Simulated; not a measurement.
# Geometry relaxation of C$_{2}$H$_{8}$OSSi (part 2 of 2)

C$_{2}$H$_{8}$OSSi; UKS PBE-D4/6-31G*. It belongs to a series of runs on one base structure; here: end point A relaxed.

Geometry of the input (Å):
```
C  -0.6992  -1.0033  1.7880
O  0.2889  -0.2393  1.1280
C  0.6772  -0.8461  -0.1021
S  -0.2461  -0.3818  -1.5030
Si 0.0732  1.6959  -1.7181
H  -0.4079  -1.9482  2.0406
H  -1.6129  -1.0137  1.1499
H  -0.9706  -0.4112  2.6895
H  1.7448  -0.5156  -0.2386
H  0.7315  -1.9372  0.0389
H  -0.5401  2.4439  -0.5433
H  1.5600  1.9169  -1.7273
H  -0.5783  2.2049  -2.9877
```

Trajectory as extended XYZ, continued:
```
13
Properties=species:S:1:pos:R:3:forces:R:3 step=5 energy=-22949.54992 accepted=F
C    -0.7250   -0.8459    1.7237   -0.2378  -0.1095  -0.2331
O     0.4423   -0.3363    1.1025    0.2940   0.6867   0.7227
C     0.8207   -0.9087   -0.0801    0.1804  -0.3975  -0.5533
S    -0.2826   -0.5500   -1.5630   -0.1846   0.0242  -0.2146
Si   -0.0190    1.5813   -1.6206    0.1470   0.5102   0.3421
H    -0.6109   -1.9130    1.9998    0.0496  -0.0376   0.0019
H    -1.5888   -0.7457    1.0389   -0.0988   0.0007   0.1116
H    -0.8801   -0.2422    2.6307   -0.0350  -0.0389  -0.0417
H     1.8232   -0.5179   -0.3218   -0.0272  -0.1036   0.0670
H     0.8312   -2.0176   -0.0452    0.0521  -0.0136   0.0027
H    -0.6528    2.3130   -0.4760   -0.2190  -0.0997   0.0178
H     1.4244    1.9724   -1.4917    0.1411  -0.1973  -0.1273
H    -0.5621    2.1759   -2.8823   -0.0617  -0.2241  -0.0958
13
Properties=species:S:1:pos:R:3:forces:R:3 step=6 energy=-22949.61356
C    -0.7266   -0.8647    1.7117    0.0116  -0.0235   0.0055
O     0.4421   -0.2759    1.1359   -0.0026  -0.1044  -0.0725
C     0.8119   -0.8804   -0.0723   -0.0365   0.0571   0.1170
S    -0.3184   -0.4969   -1.5210    0.0153  -0.0098  -0.0437
Si    0.0057    1.6341   -1.5987    0.0055  -0.0226   0.0097
H    -0.5583   -1.9416    1.9278   -0.0235   0.0594  -0.0114
H    -1.6043   -0.7658    1.0428    0.0607   0.0173   0.0116
H    -0.9180   -0.3290    2.6535    0.0197   0.0035  -0.0144
H     1.8254   -0.5210   -0.3095   -0.0244   0.0031   0.0013
H     0.8087   -1.9875   -0.0056   -0.0033   0.0221  -0.0193
H    -0.6451    2.3865   -0.4776   -0.0122  -0.0014  -0.0032
H     1.4816    1.9164   -1.5743   -0.0133   0.0031   0.0155
H    -0.5841    2.0911   -2.8979    0.0030  -0.0040   0.0039
13
Properties=species:S:1:pos:R:3:forces:R:3 step=7 energy=-22949.61971
C    -0.7167   -0.8296    1.6989   -0.0274   0.0101  -0.0217
O     0.4749   -0.2979    1.1199   -0.0201   0.0465   0.0222
C     0.8253   -0.9074   -0.0844    0.0987  -0.0574  -0.0155
S    -0.2836   -0.5218   -1.5494   -0.0411   0.0271   0.0048
Si   -0.0134    1.6170   -1.5717    0.0014   0.0076  -0.0100
H    -0.6055   -1.9121    1.9155    0.0095   0.0121  -0.0021
H    -1.5848   -0.6878    1.0269    0.0070   0.0142   0.0262
H    -0.8767   -0.2811    2.6393   -0.0065  -0.0152  -0.0216
H     1.8428   -0.5599   -0.3236   -0.0190  -0.0375   0.0052
H     0.8046   -2.0144   -0.0182    0.0168   0.0122  -0.0072
H    -0.7264    2.3303   -0.4626   -0.0090  -0.0101   0.0017
H     1.4501    1.9467   -1.4941   -0.0033  -0.0101   0.0223
H    -0.5702    2.0832   -2.8816   -0.0072   0.0003  -0.0043
13
Properties=species:S:1:pos:R:3:forces:R:3 step=8 energy=-22949.62136
C    -0.7136   -0.8157    1.6903   -0.0246   0.0152  -0.0226
O     0.4804   -0.2921    1.1085   -0.0097   0.0345   0.0331
C     0.8303   -0.9143   -0.0895    0.0728  -0.0496  -0.0236
S    -0.2774   -0.5312   -1.5575   -0.0254   0.0191   0.0096
Si   -0.0196    1.6091   -1.5604    0.0024   0.0129  -0.0141
H    -0.6085   -1.8985    1.9066    0.0073   0.0054   0.0014
H    -1.5817   -0.6683    1.0199    0.0008   0.0114   0.0210
H    -0.8687   -0.2661    2.6307   -0.0038  -0.0097  -0.0171
H     1.8499   -0.5751   -0.3301   -0.0158  -0.0283   0.0012
H     0.8027   -2.0203   -0.0139    0.0161   0.0075  -0.0082
H    -0.7474    2.3082   -0.4518   -0.0090  -0.0085  -0.0001
H     1.4412    1.9460   -1.4664   -0.0038  -0.0091   0.0208
H    -0.5670    2.0835   -2.8716   -0.0073  -0.0007  -0.0014
13
Properties=species:S:1:pos:R:3:forces:R:3 step=9 energy=-22949.62424
C    -0.6935   -0.7362    1.6475    0.0362  -0.0146  -0.0509
O     0.5392   -0.2983    1.0651   -0.0768  -0.0362   0.0472
C     0.8678   -0.9711   -0.1140    0.0040   0.0356  -0.0195
S    -0.2271   -0.5753   -1.5904   -0.0272   0.0197  -0.0359
Si   -0.0636    1.5775   -1.5094    0.0676   0.0146   0.1501
H    -0.6650   -1.8257    1.8632    0.0017   0.0740  -0.0073
H    -1.5511   -0.5257    0.9788    0.0506  -0.0088   0.0262
H    -0.8078   -0.1755    2.5876    0.0108  -0.0208  -0.0255
H     1.8992   -0.6772   -0.3646   -0.0271  -0.0152   0.0272
H     0.7976   -2.0735   -0.0088    0.0015   0.0382  -0.0107
H    -0.9002    2.1906   -0.4166    0.0608  -0.0381  -0.0947
H     1.3773    1.9664   -1.2910   -0.1196  -0.0141  -0.0364
H    -0.5522    2.0894   -2.8323    0.0175  -0.0343   0.0303
13
Properties=species:S:1:pos:R:3:forces:R:3 step=10 energy=-22949.62363 accepted=F
C    -0.6913   -0.7219    1.6341    0.0064   0.0015  -0.0160
O     0.5376   -0.2882    1.0482    0.0103   0.0182   0.0193
C     0.8671   -0.9701   -0.1249   -0.0493  -0.0924  -0.0390
S    -0.2348   -0.5893   -1.6010    0.0815   0.0873   0.0731
Si   -0.0591    1.5583   -1.4763   -0.0391   0.0824  -0.0545
H    -0.6622   -1.8080    1.8544   -0.0033  -0.0001   0.0057
H    -1.5488   -0.5139    0.9673    0.0001  -0.0042  -0.0028
H    -0.8035   -0.1581    2.5714    0.0035  -0.0001   0.0044
H     1.8973   -0.6792   -0.3782   -0.0014   0.0077   0.0089
H     0.7978   -2.0706   -0.0112    0.0183   0.0009   0.0256
H    -0.9084    2.1773   -0.3999    0.0464  -0.0580  -0.0434
H     1.3729    1.9747   -1.2628   -0.0827  -0.0757  -0.0101
H    -0.5440    2.0542   -2.8061    0.0093   0.0325   0.0287
13
Properties=species:S:1:pos:R:3:forces:R:3 step=11 energy=-22949.62664
C    -0.6928   -0.7304    1.6388   -0.0031   0.0171   0.0092
O     0.5379   -0.2941    1.0604    0.0052  -0.0197  -0.0169
C     0.8670   -0.9710   -0.1169   -0.0066   0.0162  -0.0022
S    -0.2262   -0.5773   -1.5948    0.0042  -0.0165   0.0014
Si   -0.0614    1.5698   -1.4939    0.0026   0.0208   0.0051
H    -0.6628   -1.8159    1.8621   -0.0033  -0.0029   0.0002
H    -1.5465   -0.5250    0.9663   -0.0031  -0.0047   0.0024
H    -0.8111   -0.1654    2.5747   -0.0071  -0.0021   0.0043
H     1.8988   -0.6803   -0.3628    0.0136   0.0019  -0.0087
H     0.7961   -2.0720   -0.0084   -0.0027   0.0063   0.0024
H    -0.8929    2.1794   -0.4046    0.0025  -0.0045  -0.0019
H     1.3717    1.9686   -1.2928   -0.0025  -0.0048   0.0004
H    -0.5572    2.0787   -2.8134    0.0003  -0.0070   0.0043
13
Properties=species:S:1:pos:R:3:forces:R:3 step=12 energy=-22949.62670
C    -0.6938   -0.7269    1.6364   -0.0047   0.0098   0.0014
O     0.5366   -0.2915    1.0566    0.0112  -0.0087  -0.0066
C     0.8678   -0.9710   -0.1185   -0.0031   0.0123  -0.0026
S    -0.2234   -0.5806   -1.5985    0.0002  -0.0070   0.0023
Si   -0.0613    1.5670   -1.4912    0.0009   0.0068   0.0064
H    -0.6634   -1.8121    1.8609   -0.0040  -0.0036   0.0013
H    -1.5481   -0.5229    0.9640   -0.0019  -0.0041   0.0026
H    -0.8122   -0.1609    2.5718   -0.0034  -0.0009   0.0010
H     1.8996   -0.6797   -0.3644    0.0088  -0.0004  -0.0025
H     0.7982   -2.0716   -0.0066   -0.0037   0.0031  -0.0017
H    -0.8902    2.1709   -0.3970   -0.0007  -0.0014  -0.0027
H     1.3721    1.9650   -1.2913   -0.0010  -0.0007  -0.0018
H    -0.5613    2.0796   -2.8076    0.0014  -0.0052   0.0027
```

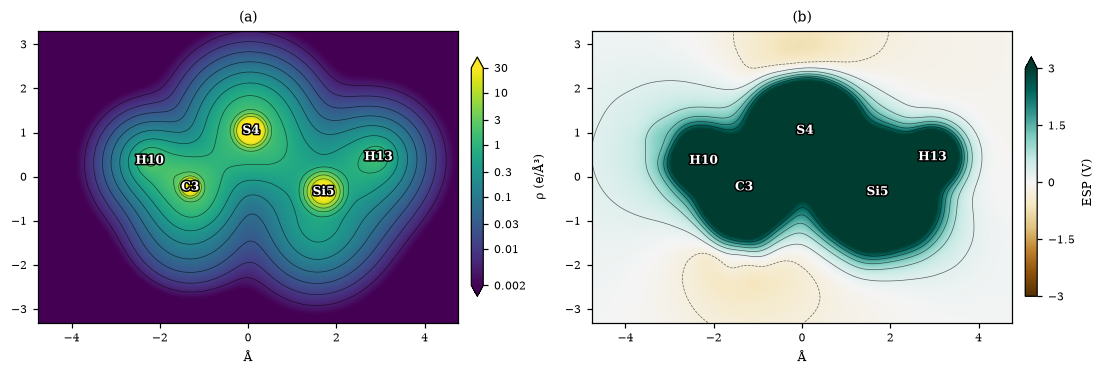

Figure 1. (a) electron density; (b) electrostatic potential on the plane of atoms S4, C3 and H10. Atoms in the plane: C, S, Si and H. C–S (1.88 Å): ρ is about 1.1 e/Å³ halfway. Si–S (2.16 Å): ρ at the midpoint is about 0.79 e/Å³. Si–H (1.50 Å): ρ at the midpoint is about 0.78 e/Å³.

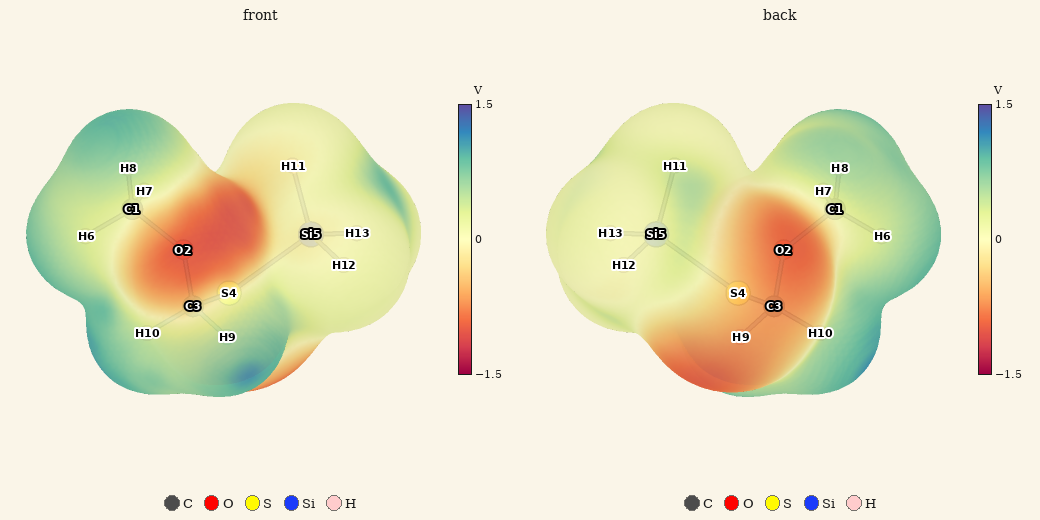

Figure 2. The electrostatic potential painted on the density surface at 0.002 e/bohr³, seen at a tilt and from behind; red is negative and blue positive. A positive charge is drawn to the negative regions and a negative charge to the positive ones.

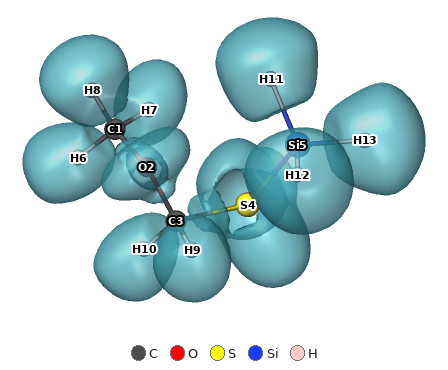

Figure 3. Isosurface of the electron localisation function at 0.75 (cyan), seen at a tilt. Core shells and regions of very low density are left out.

Results in brief:

```tsv
quantity	value
outcome	converged
total energy	−22949.6267 eV
mean-field energy	−22949.3213 eV
largest force (length of the vector) at the end	0.016 eV/Å
hardware	2 threads of Intel Xeon Gold (Sapphire Rapids), 16 GiB of memory available, shared host
wall time	40 s (CPU time 68 s)
peak memory	0.22 GiB
```
